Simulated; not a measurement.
Db⁸⁺ (Z = 105, 97 electrons) in the configuration [Xe] 4f14 5d10 5f12 6s2 6p5 (high spin). Method: scalar-relativistic Kohn-Sham, BLYP, spin-polarised, spherical densities, finite nucleus; computed with the in-house radial solver.

Wanted: the radial spin density.

The curve integrates to 3 unpaired electrons, held by 5f (+2) and 6p (+1). Its largest value, 2.97 electrons/bohr, lies near r = 0.79 bohr. Regions of the opposite sign are negligible.

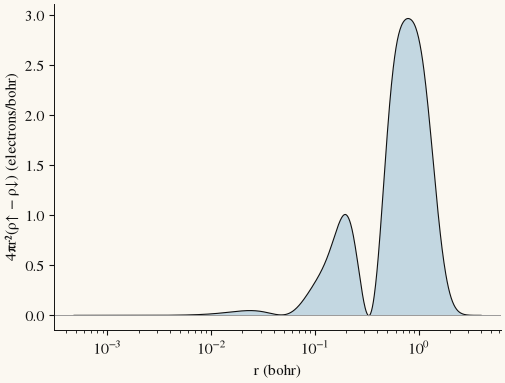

The run behind this took 0.32 s on one thread (processor not recorded).
